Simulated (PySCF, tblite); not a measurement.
**C4H15BN2S: geometry, infrared bands and NMR shifts**

What infrared bands and NMR shifts should C4H15BN2S (`CN[B@@H-](CSC)[NH2+]C`) show?

The runs use tblite 0.8.0 and PySCF 2.14.0, with density-fitted response routines of our own; the level of theory stands in each step. All values are computed, except where a source is named. Atoms are numbered from 0 throughout.

## 1. Starting geometry

23 atoms, charge 0, multiplicity 1; geometry from: force field or distance geometry start.

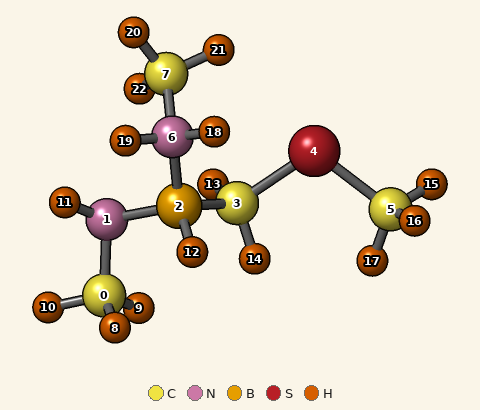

The starting geometry (carbon yellow, nitrogen pink, boron amber, sulfur red, hydrogen orange), atoms numbered.

## 2. Geometry optimisation with GFN2-xTB

Job settings and geometry (Å):

```
{"job": {"kind": "relax", "xc": "GFN2-xTB", "basis": "xTB"}, "charge": 0, "multiplicity": 1}
C     -1.760400    -2.131400    -0.052400
N     -1.799300    -0.700800    -0.291600
B     -0.555900    -0.117500     0.434300
C      0.669200    -0.359900    -0.536500
S      2.006400     0.834600    -0.260500
C      3.499600    -0.152900     0.060000
N     -0.836200     1.349800     0.717000
C     -0.891700     2.186700    -0.446600
H     -1.654500    -2.384900     1.019100
H     -0.997000    -2.578300    -0.684400
H     -2.748500    -2.539500    -0.408400
H     -2.673600    -0.265000     0.077900
H     -0.382400    -0.652600     1.494000
H      0.333400    -0.374400    -1.579200
H      1.063600    -1.376500    -0.318100
H      4.330200     0.141300    -0.605900
H      3.820800     0.013900     1.127000
H      3.256400    -1.239500    -0.075700
H     -0.149900     1.726600     1.401900
H     -1.780200     1.400800     1.182800
H     -1.595800     3.045300    -0.285900
H      0.094300     2.623600    -0.678100
H     -1.253400     1.577500    -1.280500
```

Started as:

```
$ OMP_NUM_THREADS=1 python probes_run.py task.json out
```

The driver reads the jobs from task.json and runs them one after another.

Standard output:

```text
step      E/eV     max force
  0    -721.04632    2.637
  1    -721.32235    0.789
  2    -721.38636    0.531
  3    -721.42669    0.450
  4    -721.45926    0.370
  5    -721.48779    0.423
  6    -721.50602    0.418
  7    -721.51987    0.328
  8    -721.53284    0.238
  9    -721.54655    0.283
 10    -721.55820    0.236
 11    -721.56727    0.191
 12    -721.57549    0.228
 13    -721.58509    0.235
 14    -721.59590    0.242
 15    -721.60485    0.222
 16    -721.61109    0.173
 17    -721.61624    0.173
 18    -721.62097    0.161
 19    -721.62557    0.156
 20    -721.62985    0.162
 21    -721.63392    0.190
 22    -721.63836    0.187
 23    -721.64327    0.170
 24    -721.64792    0.171
 25    -721.65225    0.164
 26    -721.65716    0.213
 27    -721.66404    0.231
 28    -721.67294    0.239
 29    -721.68074    0.209
 30    -721.68541    0.133
 31    -721.68821    0.122
 32    -721.69032    0.112
 33    -721.69224    0.117
 34    -721.69389    0.172
 35    -721.69576    0.168
 36    -721.69844    0.120
 37    -721.70122    0.112
 38    -721.70472    0.130
 39    -721.70828    0.171
 40    -721.71151    0.150
 41    -721.71426    0.105
 42    -721.71677    0.114
 43    -721.71965    0.119
 44    -721.72308    0.140
 45    -721.72662    0.125
 46    -721.72969    0.145
 47    -721.73217    0.184
 48    -721.73521    0.153
 49    -721.73935    0.125
 50    -721.74338    0.133
 51    -721.74696    0.145
 52    -721.75087    0.159
 53    -721.75435    0.109
 54    -721.75742    0.105
 55    -721.75926    0.132
 56    -721.76172    0.118
 57    -721.76382    0.094
 58    -721.76781    0.086
 59    -721.76968    0.109
 60    -721.77261    0.119
 61    -721.77565    0.143
 62    -721.78046    0.170
 63    -721.78584    0.122
 64    -721.78979    0.138
 65    -721.79233    0.146
 66    -721.79483    0.111
 67    -721.79774    0.106
 68    -721.80019    0.123
 69    -721.80332    0.111
 70    -721.80557    0.103
 71    -721.80755    0.100
 72    -721.80968    0.105
 73    -721.81159    0.087
 74    -721.81328    0.106
 75    -721.81480    0.092
 76    -721.81658    0.098
 77    -721.81808    0.107
 78    -721.82055    0.123
 79    -721.82361    0.118
 80    -721.82732    0.123
 81    -721.83120    0.135
 82    -721.83186    0.258
 83    -721.83738    0.140
 84    -721.84106    0.140
 85    -721.85376    0.213
 86    -721.85964    0.161
 87    -721.86767    0.221
 88    -721.87608    0.200
 89    -721.88184    0.205
 90    -721.88865    0.202
 91    -721.89322    0.212
 92    -721.89691    0.108
 93    -721.89895    0.103
 94    -721.90088    0.088
 95    -721.90316    0.102
 96    -721.90496    0.102
 97    -721.90642    0.101
 98    -721.90782    0.104
 99    -721.90944    0.106
100    -721.91129    0.114
101    -721.91300    0.122
102    -721.91467    0.106
103    -721.91638    0.088
104    -721.91775    0.068
105    -721.91880    0.081
106    -721.91966    0.066
107    -721.92056    0.077
108    -721.92131    0.044
109    -721.92178    0.048
110    -721.92210    0.046
111    -721.92249    0.061
112    -721.92292    0.049
113    -721.92335    0.047
114    -721.92383    0.049
115    -721.92441    0.060
116    -721.92515    0.074
117    -721.92599    0.078
118    -721.92673    0.048
119    -721.92732    0.048
120    -721.92791    0.051
121    -721.92877    0.063
122    -721.93001    0.078
123    -721.93150    0.079
124    -721.93333    0.096
125    -721.93574    0.104
126    -721.93887    0.123
127    -721.94202    0.185
128    -721.94369    0.149
129    -721.94598    0.211
130    -721.94868    0.136
131    -721.95038    0.071
132    -721.95400    0.079
133    -721.95569    0.115
134    -721.95775    0.108
135    -721.95963    0.113
136    -721.96207    0.121
137    -721.96443    0.138
138    -721.96471    0.303
139    -721.96934    0.126
140    -721.97161    0.082
141    -721.97611    0.128
142    -721.97774    0.160
143    -721.98018    0.131
144    -721.98098    0.092
145    -721.98199    0.059
146    -721.98282    0.086
147    -721.98391    0.069
148    -721.98468    0.050
149    -721.98540    0.073
150    -721.98609    0.096
151    -721.98707    0.080
152    -721.98825    0.080
153    -721.98980    0.094
154    -721.99155    0.111
155    -721.99347    0.098
156    -721.99556    0.109
157    -721.99771    0.100
158    -721.99953    0.091
159    -722.00075    0.091
160    -722.00174    0.081
161    -722.00297    0.077
162    -722.00464    0.087
163    -722.00689    0.111
164    -722.00968    0.147
165    -722.01145    0.155
166    -722.01382    0.140
167    -722.01613    0.100
168    -722.01934    0.092
169    -722.02031    0.070
170    -722.02178    0.068
171    -722.02257    0.057
172    -722.02311    0.054
173    -722.02359    0.040
174    -722.02396    0.036
175    -722.02424    0.029
176    -722.02445    0.040
177    -722.02466    0.029
178    -722.02488    0.034
179    -722.02513    0.030
180    -722.02538    0.033
181    -722.02564    0.038
182    -722.02591    0.034
183    -722.02618    0.033
184    -722.02647    0.032
185    -722.02677    0.033
186    -722.02706    0.034
187    -722.02730    0.033
188    -722.02750    0.028
189    -722.02767    0.028
190    -722.02781    0.031
191    -722.02791    0.020
192    -722.02800    0.020
193    -722.02808    0.019
194    -722.02815    0.019
195    -722.02823    0.019
196    -722.02830    0.016
197    -722.02837    0.016
198    -722.02843    0.018
199    -722.02850    0.018
200    -722.02858    0.018
201    -722.02866    0.018
202    -722.02874    0.018
203    -722.02881    0.023
204    -722.02887    0.018
205    -722.02890    0.009
```

Relaxation path: (not every step is listed)

| step | energy from step 0 (eV) | largest force (eV/Å) |
| --- | --- | --- |
| 0 | 0.0000 | 2.6370 |
| 1 | -0.2760 | 0.7885 |
| 2 | -0.3400 | 0.5314 |
| 3 | -0.3804 | 0.4503 |
| 4 | -0.4129 | 0.3704 |
| 5 | -0.4415 | 0.4234 |
| 6 | -0.4597 | 0.4183 |
| 7 | -0.4735 | 0.3285 |
| 8 | -0.4865 | 0.2382 |
| 27 | -0.6177 | 0.2310 |
| 46 | -0.6834 | 0.1447 |
| 65 | -0.7460 | 0.1459 |
| 84 | -0.7947 | 0.1403 |
| 103 | -0.8701 | 0.0884 |
| 122 | -0.8837 | 0.0784 |
| 141 | -0.9298 | 0.1284 |
| 160 | -0.9554 | 0.0813 |
| 179 | -0.9788 | 0.0297 |
| 198 | -0.9821 | 0.0180 |
| 200 | -0.9823 | 0.0179 |
| 201 | -0.9823 | 0.0178 |
| 202 | -0.9824 | 0.0177 |
| 203 | -0.9825 | 0.0226 |
| 204 | -0.9825 | 0.0184 |
| 205 | -0.9826 | 0.0095 |

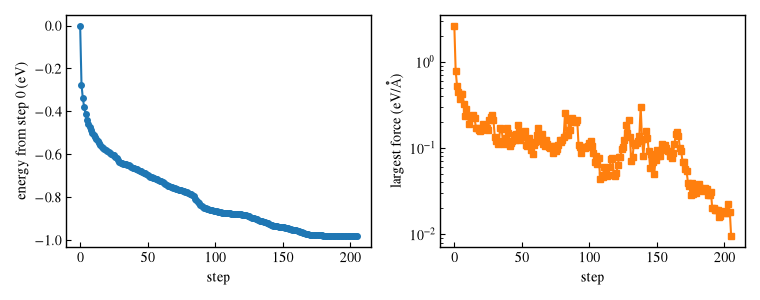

Energy and largest force along the relaxation.

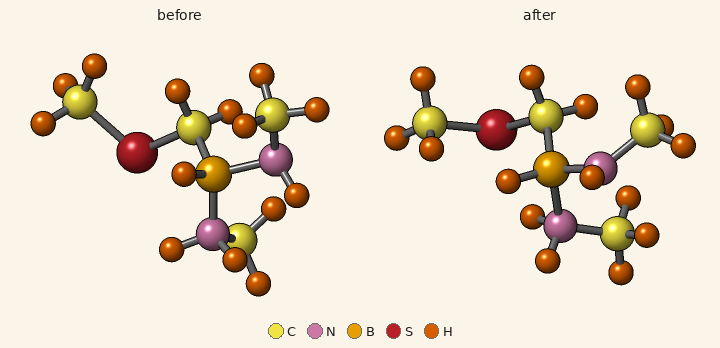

Before and after, at one scale.

Distances of close pairs at the start and the end, largest changes first:

| bond | before (Å) | after (Å) | change (Å) |
| --- | --- | --- | --- |
| B2–N6 | 1.520 | 1.723 | +0.203 |
| N1–B2 | 1.553 | 1.473 | -0.081 |
| B2–C3 | 1.582 | 1.630 | +0.049 |
| C5–H16 | 1.127 | 1.085 | -0.042 |
| N6–H19 | 1.054 | 1.014 | -0.040 |
| N1–H11 | 1.044 | 1.008 | -0.037 |
| C5–H17 | 1.122 | 1.087 | -0.035 |
| C0–H10 | 1.127 | 1.094 | -0.033 |

The next job starts from the end point, and lists it.

## 3. Harmonic vibrations with GFN2-xTB

Job settings and geometry (Å):

```
{"job": {"kind": "ir", "xc": "GFN2-xTB", "basis": "xTB"}, "charge": 0, "multiplicity": 1}
C     -2.039928    -1.617469    -0.504446
N     -1.493220    -0.875081     0.606497
B     -0.158959    -0.251845     0.628025
C      0.842183    -0.632445    -0.601145
S      2.270086     0.512873    -0.756505
C      3.270907    -0.036235     0.651711
N     -0.390879     1.440230     0.397965
C     -1.362221     1.815467    -0.620863
H     -1.611795    -2.627094    -0.609358
H     -1.853450    -1.082121    -1.434264
H     -3.122255    -1.725835    -0.386602
H     -1.804675    -1.268641     1.480527
H      0.351548    -0.284883     1.708457
H      0.366055    -0.573340    -1.579349
H      1.269551    -1.631963    -0.515085
H      4.066163     0.688680     0.789655
H      2.640023    -0.086348     1.533131
H      3.689744    -1.014484     0.430229
H      0.549270     1.757944     0.144067
H     -0.655302     1.830230     1.295302
H     -1.530872     2.894016    -0.645649
H     -0.999114     1.493807    -1.593376
H     -2.297611     1.301521    -0.408847
```

Standard output:

```text
mode    cm-1     km/mol
  1      51.2      3.11
  2      71.1      0.90
  3     102.1      3.03
  4     116.8      6.26
  5     123.4      0.15
  6     137.4      0.35
  7     182.6      2.44
  8     188.2     24.05
  9     206.8      2.11
 10     231.8      6.34
 11     282.6      5.38
 12     317.5      8.19
 13     339.8     34.37
 14     414.8     23.30
 15     497.7     39.07
 16     583.8     46.11
 17     690.4     91.08
 18     722.5      2.81
 19     740.6     10.91
 20     763.2     45.24
 21     863.3     17.19
 22     926.5     16.17
 23     948.1      7.06
 24     953.4     26.91
 25     985.5      6.49
 26    1011.7    271.77
 27    1051.0     18.22
 28    1074.5     61.30
 29    1106.8     11.39
 30    1111.3     12.49
 31    1129.6     16.19
 32    1164.9    103.63
 33    1186.6     75.61
 34    1194.7     69.12
 35    1225.7     93.06
 36    1264.7      4.73
 37    1314.1      2.65
 38    1397.0     19.01
 39    1401.5     15.53
 40    1426.6      4.28
 41    1449.5      2.14
 42    1454.2      0.31
 43    1460.3      4.59
 44    1471.9     12.95
 45    1484.6     27.77
 46    1488.9     16.26
 47    1502.5      2.44
 48    1517.3      2.14
 49    2396.8    231.14
 50    2829.2    113.42
 51    2941.7     97.73
 52    2975.9     34.41
 53    2983.1     52.10
 54    2994.6     13.12
 55    3008.8     55.71
 56    3017.6     14.84
 57    3041.4      5.26
 58    3041.5      9.62
 59    3056.9     12.81
 60    3058.8      9.73
 61    3203.7    136.94
 62    3416.6      5.13
 63    3458.6     14.49
```

Which atoms move in the most intense modes:

| cm⁻¹ | km/mol | atoms |
| --- | --- | --- |
| 690 | 91.1 | H19 33 %, H18 27 %, N6 16 % |
| 1012 | 271.8 | H12 55 % |
| 1165 | 103.6 | H12 23 %, B2 16 %, H14 15 % |
| 1226 | 93.1 | H13 29 %, B2 19 %, H14 13 %, C3 11 % |
| 2397 | 231.1 | H12 93 % |
| 2829 | 113.4 | H8 91 % |
| 2942 | 97.7 | H10 91 % |
| 3204 | 136.9 | H18 93 % |

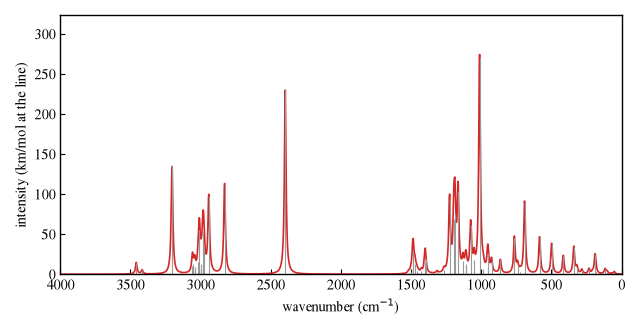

The infrared spectrum from these modes, unscaled. Lines are broadened to a width of 14 cm⁻¹ (Lorentzian).

## 4. Nuclear shieldings: PBE0/pcSseg-1

Settings changed since step 3:

```diff
@@ -1,2 +1,2 @@
-{"job": {"kind": "ir", "xc": "GFN2-xTB", "basis": "xTB"}, "charge": 0, "multiplicity": 1}
+{"job": {"kind": "nmr", "xc": "PBE0", "basis": "pcSseg-1"}, "charge": 0, "multiplicity": 1}
 C     -2.039928    -1.617469    -0.504446
```

Level: GIAO PBE0/pcSseg-1 NMR shielding, non-relativistic, gas phase.

Standard output:

```text
coarse grid: 18480 points
cycle   1  E = -693.3577397904  dE =  6.092e-01  |g| = 5.237e-01  |ddm| = 4.054e+00
cycle   2  E = -693.3288268820  dE =  2.891e-02  |g| = 6.496e-01  |ddm| = 1.363e+00
cycle   3  E = -693.4314835039  dE = -1.027e-01  |g| = 8.559e-02  |ddm| = 8.093e-01
cycle   4  E = -693.4330021850  dE = -1.519e-03  |g| = 2.722e-02  |ddm| = 1.103e-01
cycle   5  E = -693.4331619291  dE = -1.597e-04  |g| = 6.187e-03  |ddm| = 2.930e-02
cycle   6  E = -693.4331701184  dE = -8.189e-06  |g| = 2.303e-03  |ddm| = 8.317e-03
final grid: 170352 points
cycle   7  E = -693.4778996016  dE = -7.905e-05  |g| = 1.366e-02  |ddm| = 6.059e-02
cycle   8  E = -693.4778710273  dE =  2.857e-05  |g| = 1.742e-02  |ddm| = 2.952e-02
cycle   9  E = -693.4779455052  dE = -7.448e-05  |g| = 1.122e-03  |ddm| = 1.713e-02
cycle  10  E = -693.4779457808  dE = -2.756e-07  |g| = 3.651e-04  |ddm| = 1.433e-03
cycle  11  E = -693.4779458103  dE = -2.945e-08  |g| = 8.700e-05  |ddm| = 3.646e-04
cycle  12  E = -693.4779458121  dE = -1.771e-09  |g| = 3.222e-05  |ddm| = 1.310e-04
cycle  13  E = -693.4779458123  dE = -2.472e-10  |g| = 4.088e-06  |ddm| = 3.136e-05
converged SCF energy = -693.4779458123

GIAO shielding tensors (ppm)
atom      isotropic    diamagn.    paramagn.     s11        s22        s33       span
  0 C      152.287     243.318     -91.031    129.961    143.745    183.154     53.194
  1 N      245.605     319.049     -73.444    216.639    237.150    283.026     66.387
  2 B      109.337     188.666     -79.329     87.194    118.278    122.539     35.345
  3 C      161.943     253.798     -91.854    144.933    152.363    188.534     43.601
  4 S      588.762    1058.713    -469.951    459.195    544.759    762.332    303.137
  5 C      167.995     251.516     -83.521    149.531    166.486    187.968     38.437
  6 N      210.525     322.507    -111.982    201.368    207.609    222.598     21.230
  7 C      164.496     244.794     -80.298    148.223    158.131    187.133     38.910
  8 H       28.724      29.029      -0.305     23.506     26.399     36.266     12.760
  9 H       29.197      31.148      -1.951     25.395     28.452     33.745      8.350
 10 H       28.976      27.888       1.087     24.112     26.653     36.162     12.051
 11 H       31.657      33.214      -1.557     21.406     30.427     43.140     21.734
 12 H       28.790      33.247      -4.458     26.129     29.486     30.754      4.625
 13 H       30.058      34.341      -4.283     24.962     29.019     36.194     11.232
 14 H       30.142      33.748      -3.606     23.642     30.234     36.549     12.907
 15 H       30.142      29.262       0.880     24.771     26.909     38.745     13.974
 16 H       29.142      31.569      -2.428     22.669     29.782     34.974     12.305
 17 H       29.688      29.788      -0.101     24.222     26.987     37.854     13.631
 18 H       25.529      32.618      -7.089     15.365     22.202     39.020     23.655
 19 H       30.358      32.919      -2.561     22.932     27.944     40.197     17.265
 20 H       29.749      27.403       2.345     24.423     27.058     37.766     13.343
 21 H       29.831      30.782      -0.951     25.077     29.455     34.962      9.885
 22 H       28.651      29.770      -1.119     23.478     29.111     33.363      9.885
```

It took 49 s on 1 thread of Arm Neoverse V1, shared host; peak memory 1 GiB.

The references, computed at this level on geometries of the same kind, shield at (ppm): 1H TMS 31.72, 13C TMS 186.9, 15N NH3 267.7, 11B BF3·OEt2 100.1, 33S CS2 504. Their shielding less the atom's gives the shift. The references are single molecules in the gas phase, so shifts against H2O, NH3, PH3, H3PO4 or CFCl3 are not on the usual liquid scales and can be off by tens of ppm. Atoms listed in one row are averaged.

| atoms | environment | σ (ppm) | δ (ppm) | δ scaled to CDCl3 |
| --- | --- | --- | --- | --- |
| C0 | methyl carbon bonded to N | 152.3 | 34.6 | 31.9 |
| C3 | sp3 CH2 bonded to B and S | 161.9 | 25.0 | 18.1 |
| C7 | methyl carbon bonded to N | 164.5 | 22.4 | 20.0 |
| C5 | methyl carbon bonded to S | 168.0 | 18.9 | 12.2 |
| H18 | hydrogen on a donor nitrogen of a Lewis adduct | 25.53 | 6.19 | – |
| H12 | hydrogen on a boron bonded to C, 2 N | 28.79 | 2.93 | – |
| H8, H9, H10 | hydrogen on a methyl carbon bonded to N | 28.97 | 2.75 | 2.70 |
| H20, H21, H22 | hydrogen on a methyl carbon bonded to N | 29.41 | 2.31 | 2.28 |
| H15, H16, H17 | hydrogen on a methyl carbon bonded to S | 29.66 | 2.06 | 2.05 |
| H13 | hydrogen on an sp3 CH2 bonded to B and S | 30.06 | 1.66 | 1.67 |
| H14 | hydrogen on an sp3 CH2 bonded to B and S | 30.14 | 1.57 | 1.59 |
| H19 | hydrogen on a donor nitrogen of a Lewis adduct | 30.36 | 1.36 | – |
| H11 | hydrogen on a nitrogen bonded to C, B | 31.66 | 0.06 | – |
| N6 | donor nitrogen of a Lewis adduct | 210.5 | 57.2 | – |
| N1 | nitrogen bonded to C, B, H | 245.6 | 22.1 | – |
| B2 | boron bonded to C, 2 N, H | 109.3 | -9.3 | – |
| S4 | sulfide sulfur | 589 | -85 | – |

The scaled column applies a straight-line fit of computed shieldings to shifts measured in CDCl3, with any fitted terms for Cl, Br or S neighbours (root-mean-square error 0.16 ppm for H, 1.9 ppm for C).

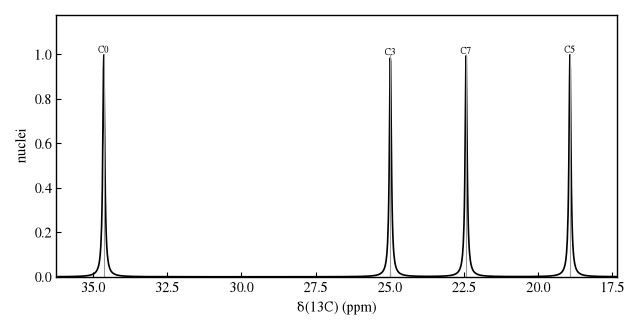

13C lines at the computed shifts, without couplings. Lines are broadened to a width of 0.08 ppm (Lorentzian).

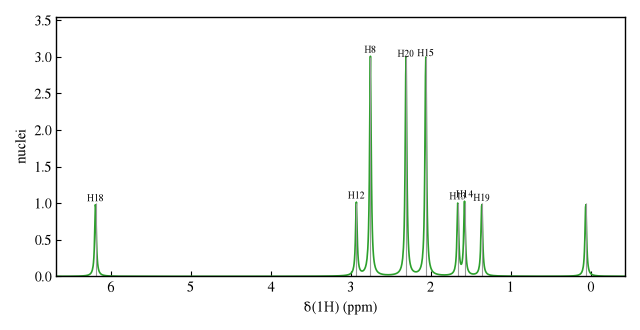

1H lines at the computed shifts, without couplings. Lines are broadened to a width of 0.02 ppm (Lorentzian).

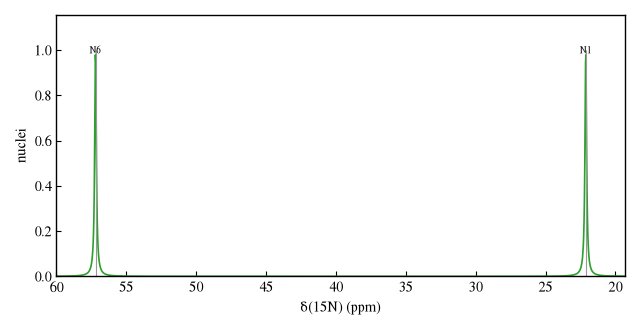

15N lines at the computed shifts, without couplings. Lines are broadened to a width of 0.14 ppm (Lorentzian).

Charges from the same density, by scheme (e):

| atoms | Mulliken | IAO | Hirshfeld | ESP fit |
| --- | --- | --- | --- | --- |
| C0 | -0.11 | -0.29 | -0.08 | 0.12 |
| N1 | -0.61 | -0.49 | -0.23 | -0.82 |
| B2 | 0.36 | 0.02 | 0.05 | 0.54 |
| C3 | -0.54 | -0.47 | -0.15 | -0.42 |
| S4 | -0.15 | 0.05 | -0.01 | -0.24 |
| C5 | -0.36 | -0.50 | -0.12 | -0.42 |
| N6 | -0.42 | -0.32 | -0.07 | -0.08 |
| C7 | -0.13 | -0.31 | -0.05 | -0.41 |

ESP fit charges:

C0 0.12; N1 -0.82; B2 0.54; C3 -0.42; S4 -0.24; C5 -0.42; N6 -0.08; C7 -0.41; H8 0.00; H9 -0.02; H10 0.03; H11 0.32; H12 -0.25; H13 0.16; H14 0.17; H15 0.19; H16 0.14; H17 0.17; H18 0.14; H19 0.21; H20 0.12; H21 0.20; H22 0.15

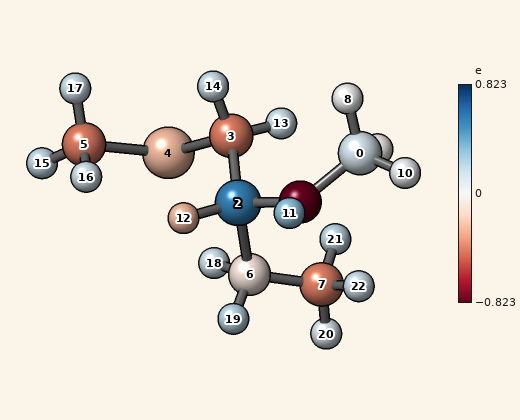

ESP fit charges, as colours on the atoms.

Mayer bond orders: C0–N1 1.01, N1–B2 1.02, B2–C3 0.87, C3–S4 0.98, S4–C5 0.98, B2–N6 0.51, N6–C7 0.97.

## 5. Summary of results

| quantity | value |
| --- | --- |
| strongest single infrared mode (GFN2-xTB) | 1012 cm⁻¹, 272 km/mol |
| zero-point energy (GFN2-xTB) | 124.0 kcal/mol |
| 13C shifts against TMS (PBE0/pcSseg-1) | 34.6, 25.0, 22.4, 18.9 ppm |
| 1H shifts against TMS (PBE0/pcSseg-1, means over atoms taken as alike) | 6.19, 2.93, 2.75, 2.31, 2.06, 1.66, 1.57, 1.36, 0.06 ppm |
| 15N shifts against NH3 (PBE0/pcSseg-1) | 57.2, 22.1 ppm |
| 11B shifts against BF3·OEt2 (PBE0/pcSseg-1) | -9.3 ppm |
| 33S shifts against CS2 (PBE0/pcSseg-1) | -85 ppm |

**Reading.** The optimisation took 205 steps and gained 0.983 eV; among the close pairs (by a distance rule), B2–N6 changed most, from 1.520 to 1.723 Å. All 63 modes are real, so the xTB geometry is a minimum. The strongest single mode, at 1012 cm⁻¹, moves mainly H12. GFN2-xTB is a fitted tight-binding method: band positions and strengths are rough. Its intensities can rank the bands wrongly. At PBE0/pcSseg-1: The widest tensor belongs to S4: span 303 ppm, with a paramagnetic part of -470 ppm.
